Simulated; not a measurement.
# CH7AlFNSi: vertical energies of changing the electron count from a Python script

What does it cost to change the electron count of CH7AlFNSi? A script is to give vertical energies of changing the electron count; the system is CH7AlFNSi.

All numbers are computed with an electronic-structure code, driven from Python. Level of theory: MP2/6-31G*.

## Step 1: Starting point

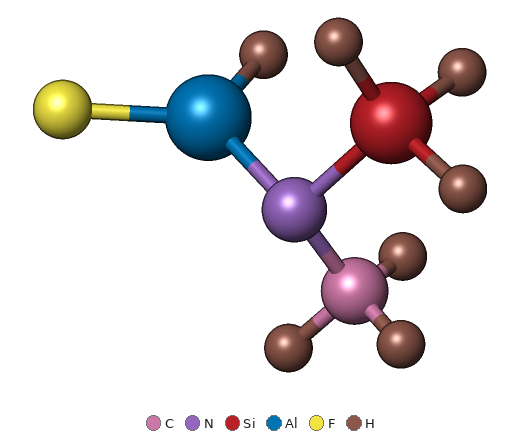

The starting structure, viewed from a chosen angle; carbon pink, nitrogen purple, silicon red, aluminium blue, fluorine yellow, hydrogen brown.

No structure file is read: the coordinates are typed or built in the script.

## Step 2: The code

ip_ch7alfnsi.py reads:

```python
import logging
import sys

import dft as az

logging.basicConfig(stream=sys.stdout, format="%(levelname)s %(message)s")
logger = logging.getLogger("calc")
logger.setLevel(logging.INFO)


def total_energy(molecule, charge=0, unpaired=0):
    calc = (
        molecule.calculation()
        .basis(gaussian="6-31G*")
        .correlation("mp2")
    )
    if charge:
        calc = calc.charge(charge)
    if unpaired:
        calc = calc.spin("collinear", total=unpaired)
    report = calc.run(threads=1).report
    if report["published_state_doubts"]:
        print("  doubts:", report["published_state_doubts"])
    return report["free_energy_ev"]

GEOMETRY = """
C    -0.83340    0.10000    1.20560
N    -0.02810    0.63240    0.11200
Si    1.50010   -0.26360    0.10940
Al   -0.77780    0.33090   -1.59900
F    -1.21510    1.69710   -2.70510
H    -1.84540    0.71470    1.19170
H    -0.37290    0.33430    2.18170
H    -1.05310   -0.92730    1.08580
H     2.40580    0.24880   -0.91230
H     1.28710   -1.70190   -0.04270
H     2.19930   -0.05830    1.43360
H    -1.18940   -1.16220   -2.02670
"""

geometry = az.Crystal.molecule()
for line in GEOMETRY.strip().splitlines():
    symbol, *xyz = line.split()
    geometry = geometry.atom(symbol, [float(v) for v in xyz])

parent = total_energy(geometry, 0, 0)
cation = total_energy(geometry, 1, 1)
logger.info(f"E(N)   = {parent:.5f} eV")
logger.info(f"E(N-1) = {cation:.5f} eV  (1 unpaired)")
logger.info(f"vertical ionisation energy {cation - parent:.3f} eV")
```

## Step 3: The calls as engine input

The engine receives this input (first run):

```yaml
crystal:
  periodic: [false, false, false]
  atoms:
    - { symbol: C, position_ang: [-0.8334, 0.1, 1.2056] }
    - { symbol: "N", position_ang: [-0.0281, 0.6324, 0.112] }
    - { symbol: Si, position_ang: [1.5001, -0.2636, 0.1094] }
    - { symbol: Al, position_ang: [-0.7778, 0.3309, -1.599] }
    - { symbol: F, position_ang: [-1.2151, 1.6971, -2.7051] }
    - { symbol: H, position_ang: [-1.8454, 0.7147, 1.1917] }
    - { symbol: H, position_ang: [-0.3729, 0.3343, 2.1817] }
    - { symbol: H, position_ang: [-1.0531, -0.9273, 1.0858] }
    - { symbol: H, position_ang: [2.4058, 0.2488, -0.9123] }
    - { symbol: H, position_ang: [1.2871, -1.7019, -0.0427] }
    - { symbol: H, position_ang: [2.1993, -0.0583, 1.4336] }
    - { symbol: H, position_ang: [-1.1894, -1.1622, -2.0267] }
basis:
  gaussian:
    orbitals: "6-31G*"
correlation:
  method: mp2
```

## Step 4: Launch

The run is started by

```
$ python ip_ch7alfnsi.py
```

What it wrote:

```text
INFO E(N)   = -19791.42423 eV
INFO E(N-1) = -19782.18372 eV  (1 unpaired)
INFO vertical ionisation energy 9.241 eV
```

Run time: 4.4 s. Hardware: 1 thread of Arm Neoverse V2, shared host; peak memory 0.35 GiB.

## Step 5: Inputs of later runs

The engine's inputs for the other runs:

Run 2, against run 1:

```diff
@@ -18,0 +19,4 @@
+magnetization:
+  spin_polarized: true
+  initial_magnetization: 1.0
+total_charge: 1.0
```

## Step 6: The engine's runs

From the records of these 2 runs:

```tsv
run	system	unpaired or total moment	energy (eV)	<S²>	iterations in all	CPU time (s)
1	CH7AlFNSi	not set	-19791.4242	0.00	13	1.3
2	CH7AlFNSi, charge +1	1	-19782.1837	0.76	35	2.8
```

Totals carry meaning only in balanced differences at one level of theory.

## Step 7: Outcome

| quantity | value |
| --- | --- |
| vertical ionisation energy | 9.241 eV |
| runs compared | 2 |

The ionisation energy is a difference of two total energies at the neutral geometry. At this unrelaxed geometry removing an electron costs 9.24 eV. The geometry is a force-field or estimated start, not a minimum of this method, and the basis set is short of its limit. All parts are taken at fixed geometry, without zero-point energy. At an unrelaxed start these energies can be a whole eV from those at the minimum, and a small affinity can change sign.
